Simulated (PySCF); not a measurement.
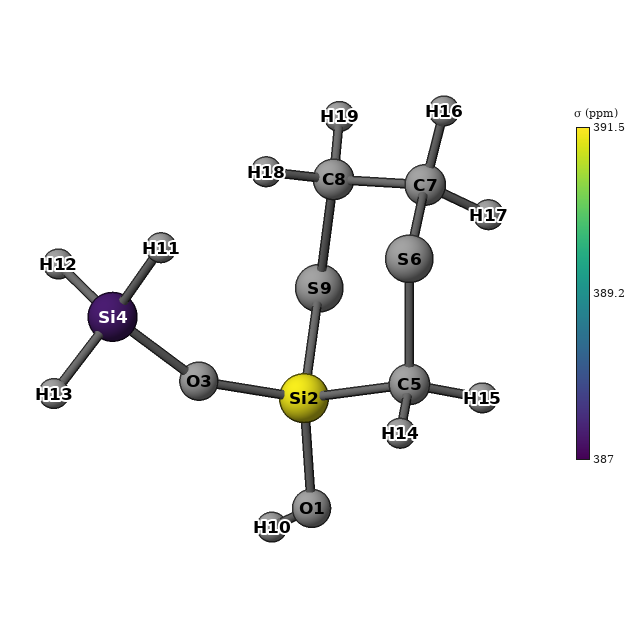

Atoms are coloured by their isotropic NMR shieldings (Si only, the others grey). The geometry was computed by an optimisation with GFN2-xTB. No frequency run is at hand to confirm it as a minimum. Method: GIAO PBE0/pcSseg-1 NMR shielding, non-relativistic, gas phase (PySCF 2.14.0).

Give the isotropic NMR shieldings of the Si atoms atom by atom.

| atom | σ (ppm) |
| --- | --- |
| Si2 | 391.4 |
| Si4 | 387.3 |

The geometry is semi-empirical. Around Si such bond lengths and angles can be off by a tenth of an ångström or more and by several degrees, and values that hang on the shape move with them.

Timing: the PBE0/pcSseg-1 NMR shielding run behind this (19 atoms in its input) took 38 s on one thread of AMD EPYC 9R45, with a peak memory of 1.1 GiB. The host was shared with other jobs, which can slow a run.
